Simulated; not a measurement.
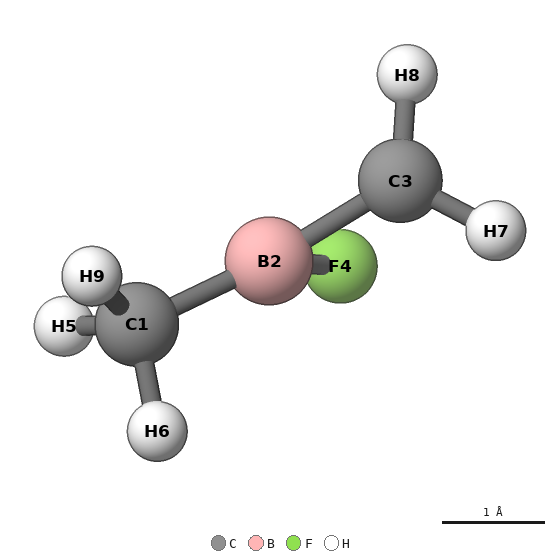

Orthographic view with a scale bar. Charge +1, singlet. The geometry was computed by an optimisation with PBE0-D4/def2-TZVP. No frequency run is at hand to confirm it as a minimum.

Reconstruct the coordinates (Å) as seen: x to the right, y up, z towards the viewer, origin at the mean of the atomic positions.

```xyz
9
C2H5BF
C   -1.24  -0.60   0.28
B    0.06   0.02  -0.13
C    1.35   0.82   0.04
F    0.77  -0.03  -1.35
H   -1.95  -0.62  -0.55
H   -1.04  -1.65   0.54
H    2.29   0.32   0.29
H    1.42   1.86  -0.27
H   -1.68  -0.13   1.16
```

Time and hardware: the PBE0-D4/def2-TZVP run behind this (9 atoms in its input) needed 28 s (wall time) on 2 threads of Arm Neoverse V2. The host was shared, so the time is rough. The program was a development build.
